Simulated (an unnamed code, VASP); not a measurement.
# WSe3: VASP beside the unnamed code, part 2 of 2

One calculation is typed for both programs; each brings its own data sets and cutoff. How far apart do they land? The cell is invented: As first built, before any earlier steps moved the atoms: Se for O in the WO3 structure of space group Pmma. It may not be a known or stable phase. The structure shown is the end of the unnamed-code relaxation below.

VASP 6.6.1 and the unnamed code.

So far: Starting point; the unnamed code: relaxation, r2SCAN; VASP: single point, r2SCAN.

### Step 3. VASP: single point, r2SCAN (continued)

Level of this step: r2SCAN, no spin polarisation; plane waves and PAW (W, Se); invented cell (VASP).

Numbers of over 12 decimals in the logs are rounded to 6 here.

From OUTCAR (step 3):

```text
ion  position               nearest neighbor table
   1  0.750  0.000  0.064-   5 2.24   7 2.45   8 2.45   4 2.47   4 2.47
   2  0.250  0.000  0.936-   6 2.24   7 2.45   8 2.45   3 2.47   3 2.47
   3  0.250  0.500  0.112-   2 2.47   2 2.47
   4  0.750  0.500  0.888-   1 2.47   1 2.47
   5  0.750  0.000  0.417-   1 2.24
   6  0.250  0.000  0.583-   2 2.24
   7  0.500  0.000  0.000-   1 2.45   2 2.45
   8  0.000  0.000  0.000-   1 2.45   2 2.45

  LATTYP: Found a simple orthorhombic cell.
 ALAT       =     4.4115157281
 B/A-ratio  =     1.4396198367
 C/A-ratio  =     2.1908977521

 Subroutine GETGRP returns: Found  8 space group operations
 (whereof  4 operations were pure point group operations)

The static configuration has the point symmetry C_2h.
 The point group associated with its full space group is D_2h.

 Found     48 irreducible k-points:

   k-points           NKPTS =     48   k-points in BZ     NKDIM =     48   number of bands    NBANDS=     32

   dimension x,y,z NGX =    64 NGY =   30 NGZ =   42
   dimension x,y,z NGXF=   128 NGYF=   60 NGZF=   84

   ENCUT  =  400.0 eV  29.40 Ry    5.42 a.u.  15.76  7.19 10.36*2*pi/ulx,y,z

   NELECT =      48.0000    total number of electrons

 k-points in reciprocal lattice and weights: Automatic mesh
   0.00000000  0.00000000  0.00000000       0.007
   0.25000000  0.00000000  0.00000000       0.014
   0.50000000  0.00000000  0.00000000       0.007
   0.00000000  0.16666667  0.00000000       0.014
   0.25000000  0.16666667  0.00000000       0.028
   0.50000000  0.16666667  0.00000000       0.014
   0.00000000  0.33333333  0.00000000       0.014
   0.25000000  0.33333333  0.00000000       0.028
   0.50000000  0.33333333  0.00000000       0.014
[...]
0.25000000  0.50000000  0.50000000       0.014
   0.50000000  0.50000000  0.50000000       0.007

 average (electrostatic) potential at core
       1 -51.6214       2 -51.6214       3 -61.9042       4 -61.9042       5 -61.6808
       6 -61.6808       7 -61.7050       8 -61.7050

 E-fermi :   0.9436

 k-point     1 :       0.0000    0.0000    0.0000
  band No.  band energies     occupation
    ...
     21      -0.9422      2.00000
     22      -0.3208      2.00000
     23      -0.2067      2.00000
     24       0.2286      2.00000
     25       0.7972      2.00000
     26       1.5319      0.00000
     27       1.6496      0.00000
     28       2.7422      0.00000
     29       3.2112      0.00000
     30       3.4139      0.00000
    ...

 k-point     2 :       0.2500    0.0000    0.0000
  band No.  band energies     occupation
    ...
     21      -0.6962      2.00000
     22      -0.5983      2.00000
     23      -0.5114      2.00000
     24       0.5897      2.00000
     25       0.8293      2.00000
     26       1.6568      0.00000
     27       2.3115      0.00000
     28       2.4144      0.00000
     29       2.6644      0.00000
     30       3.6018      0.00000
    ...

 k-point     3 :       0.5000    0.0000    0.0000
  band No.  band energies     occupation
    ...
     20      -1.0561      2.00000
     21      -0.9032      2.00000
     22      -0.9032      2.00000
     23       0.1123      2.00000
     24       0.1123      2.00000
     25       1.6779      0.00000
     26       1.6779      0.00000
     27       2.0287      0.00000
     28       2.0287      0.00000
     29       3.1993      0.00000
    ...

  Total       -0.4697546     -0.3723714     -0.7954288      0.0000000      0.0000000      0.0000000
  in kB       -2.7793814     -2.2031979     -4.7062877      0.0000000      0.0000000      0.0000000
  external PRESSURE =      -3.2296224 kB  Pullay stress =       0.0000000 kB

  energy-cutoff  :      400.00
  volume of cell :      270.79
      direct lattice vectors                 reciprocal lattice vectors
     9.665179892  0.000000000  0.000000000     0.103464189  0.000000000  0.000000000
     0.000000000  4.411515728  0.000000000     0.000000000  0.226679459  0.000000000
     0.000000000  0.000000000  6.350905552     0.000000000  0.000000000  0.157457860

 POSITION                                       TOTAL-FORCE (eV/Angst)
 -----------------------------------------------------------------------------------
      7.24888      0.00000      0.40921        -0.000000     -0.000000      0.092639
      2.41629      0.00000      5.94169        -0.000000     -0.000000     -0.092639
      2.41629      2.20576      0.71072        -0.000000      0.000000     -0.033182
      7.24888      2.20576      5.64019         0.000000     -0.000000      0.033182
      7.24888      0.00000      2.65133        -0.000000     -0.000000     -0.137286
      2.41629      0.00000      3.69958        -0.000000     -0.000000      0.137286
      4.83259      0.00000      0.00000        -0.000000     -0.000000      0.000000
      0.00000      0.00000      0.00000        -0.000000     -0.000000      0.000000
 -----------------------------------------------------------------------------------
    total drift:                                0.000000     -0.000000      0.000000

  FREE ENERGIE OF THE ION-ELECTRON SYSTEM (eV)
  ---------------------------------------------------
  free  energy   TOTEN  =      -188.1254105274 eV

  energy  without entropy=     -188.1243761159  energy(sigma->0) =     -188.12489332

 total charge
# of ion       s       p       d       tot
------------------------------------------
    1        0.591   0.602   4.116   5.309
    2        0.591   0.602   4.116   5.309
    3        1.468   2.379   0.043   3.890
    4        1.468   2.379   0.043   3.890
    5        1.482   2.351   0.037   3.870
    6        1.482   2.351   0.037   3.870
    7        1.455   2.421   0.037   3.914
    8        1.455   2.421   0.037   3.914
--------------------------------------------------
tot          9.993  15.506   8.467  33.965

[... 3 further parts left out ...]
```

The run ends at a pressure of -0.32 GPa, with forces up to 0.14 eV/Å.

### Step 4. Comparison

Known differences besides the PAW data sets themselves: VASP keeps PBE cores, the unnamed code makes them for the functional; the data sets hold 124 valence electrons in the unnamed code (default PAW (the set named soft_2) files) and 48 in VASP; the cutoff is 500 eV in the unnamed code and 400 eV in VASP; the unnamed code's pressure holds a Pulay correction, VASP's none. Total energies have different zeros and are not compared.

Compared:

| quantity | unnamed code | VASP | difference |
| --- | --- | --- | --- |
| pressure (GPa) | 0.01 | -0.32 | +0.33 |

Forces (eV/Å; atoms numbered as in POSCAR):

| atom | unnamed code x, y, z | VASP x, y, z |
| --- | --- | --- |
| W1 | 0.000, 0.000, 0.007 | 0.000, 0.000, 0.093 |
| W2 | 0.000, 0.000, -0.007 | 0.000, 0.000, -0.093 |
| Se3 | 0.000, 0.000, -0.006 | 0.000, 0.000, -0.033 |
| Se4 | 0.000, 0.000, 0.006 | 0.000, 0.000, 0.033 |
| Se5 | 0.000, 0.000, -0.011 | 0.000, 0.000, -0.137 |
| Se6 | 0.000, 0.000, 0.011 | 0.000, 0.000, 0.137 |
| Se7 | 0.000, 0.000, 0.000 | 0.000, 0.000, 0.000 |
| Se8 | 0.000, 0.000, 0.000 | 0.000, 0.000, 0.000 |

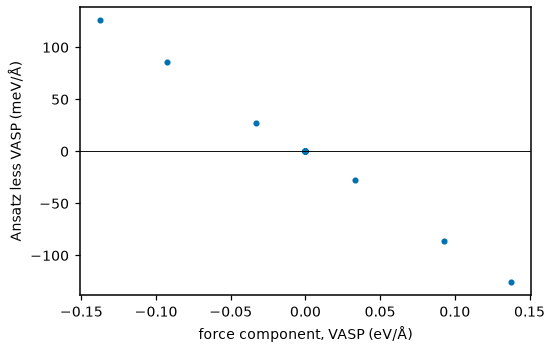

Difference of the force components against their size.

The forces differ by 45 meV/Å r.m.s., which is 91.7 % of the r.m.s. force of 0.05 eV/Å (both taken over all components).

### Step 5. Further runs

The difference is large enough to ask for its cause, so further runs change the set-up of one program at a time, as the table lists.

| run | r.m.s. force difference (meV/Å) |
| --- | --- |
| as above | 45 |
| VASP with the data sets W_sv_GW and Se_GW and a cutoff of 520 eV | 7.9 |

### Step 6. What came out

```
r.m.s. force difference (single point, r2SCAN) : 45 meV/Å
```

The r.m.s. force difference is 45 meV/Å (single point, r2SCAN), beyond the 12 meV/Å picked in this series as the mark of a large difference. For single point, r2SCAN: with VASP with the data sets W_sv_GW and Se_GW and a cutoff of 520 eV the r.m.s. force difference shrinks in size, from 45 to 7.9 meV/Å. Differences of this kind measure data sets and numerical settings, not the functional's error against experiment.

[Lines on the potential files, build, host, timing and source positions are cut from VASP's logs without a mark.]

[Logs are printed without paths, hosts, clocks, repeated set-up lines and the standing remarks that a program may print on its own settings, such as how far it seeks lower states.]

[Hosts, paths, dates, database ids (printed as entryN), source tags and the programs' standing remarks are cut or masked in the printed files.]
